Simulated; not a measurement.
# 2H-TaSeTe monolayer: dipole of the cell against applied field, fitted and tested on a withheld row

System: 2H-TaSeTe monolayer, 1 Te, 1 Ta and 1 Se in the cell. Cell as run: a = 3.548, b = 3.548, c = 21.508 Å, angles 90.0, 90.0, 120.0°, 3 atoms. From the study “2H-TaSeTe monolayer in a perpendicular field”.

Method: plane-wave DFT, PBE-D3(BJ), built-in PAW (set soft_1); response to a field along the normal, atoms held; PAW set soft_1. The program's warnings: xc potential rough in thin density. There is no gap over 0.03 eV, with or without the field. The main runs have no spin polarisation; a magnetic state could lie lower and would change these results. The field series itself is without spin-orbit coupling.

Computed values, one withheld:

| applied field (V/Å) | dipole of the cell (e·Å) |
| --- | --- |
| -0.2 | -0.0864 |
| -0.1 | -0.0507 |
| 0 | ? |
| 0.1 | 0.0207 |
| 0.2 | 0.0565 |
| 0.35 | 0.1102 |

Fit the rows given and predict the dipole of the cell at applied field = 0 V/Å.

**Law.** In a weak field the induced dipole is proportional to the field, so the points should lie on a straight line whose intercept is the permanent dipole. In symbols, p = c0 + c1 F, with dipole of the cell in e·Å.

**Fit.** Least squares on 5 rows: the means are 0.07 for F and 0.01006 for the value; the sums about the means are Sxx = 0.198 and Sxy = 0.070769. So c1 = Sxy/Sxx = 0.357419 and c0 = 0.01006 − c1 × 0.07 = -0.014959.

| applied field (V/Å) | computed | fit | computed − fit |
| --- | --- | --- | --- |
| -0.2 | -0.0864 | -0.08644 | 0.00004 |
| -0.1 | -0.0507 | -0.05070 | 0.00000 |
| 0.1 | 0.0207 | 0.02078 | -0.00008 |
| 0.2 | 0.0565 | 0.05652 | -0.00002 |
| 0.35 | 0.1102 | 0.11014 | 0.00006 |

The slope, 0.357 e Å²/V, is the response of the cell; times 14.40 eV Å it is a polarisability volume α of 5.15 Å³. Over the cell's area of 10.9 Å², 4πα/A = 5.93 Å, which in a slab model is d (1 − 1/ε).

**Prediction.** At applied field = 0 V/Å the law predicts -0.01496 e·Å. The computed value is -0.0150 e·Å, within one unit of its last digit of the prediction. The row lies between fitted rows, so this is an interpolation. The miss is of the size of the rounding of the printed values.

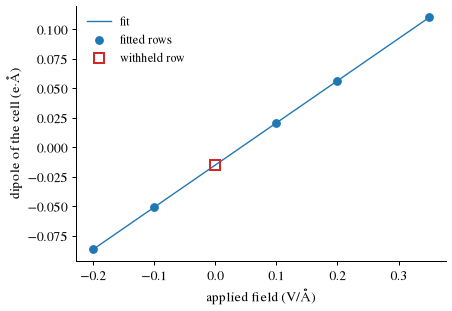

The rows, the fitted law and the withheld row.

Wall times in the study that this comes from, which may hold more runs than are used here (PBE-D3(BJ), TaTeSe, 3 atoms, k-mesh 12×12×1, cutoff 420 eV), all on 4 threads of Arm Neoverse V1, shared host:

| run | runs | wall time |
| --- | --- | --- |
| SCF, bands and DOS | 2 | 14 s each |
| SCF and bands | 4 | 7.4 to 7.6 s each |

[Hosts, paths, dates, database ids (printed as entryN), source tags and the programs' standing remarks are cut or masked in the printed files.]

[Maps of the electrostatic potential energy from the program leave out the sawtooth potential of an applied field or a dipole correction, so their vacuum need not be flat; planar profiles and work functions include it.]
